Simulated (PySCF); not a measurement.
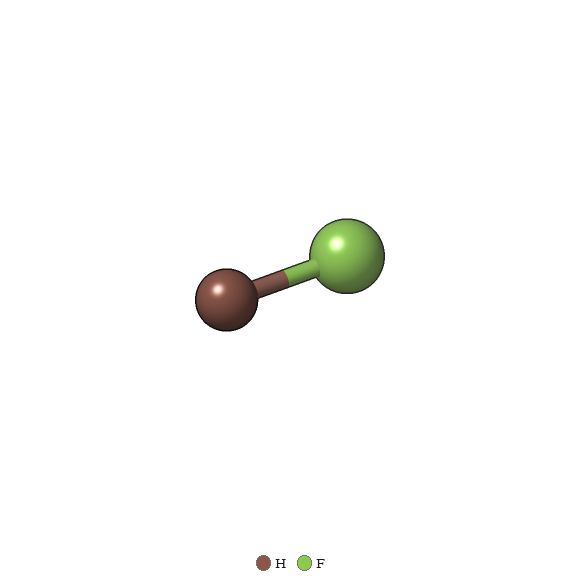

Source: calculation with PySCF.

Every bond is drawn as one stick, whatever its order.

**Which formula does it have?**

HF, 2 atoms: 1 hydrogen and 1 fluorine.

**What is the point group of this geometry?**

C∞v.

Time and hardware: the PBE0-D4/def2-TZVP relaxation behind this (2 atoms in its input) took 7.2 s on 4 threads of Intel Xeon at 2.5 GHz. The host was shared, so the time is rough.
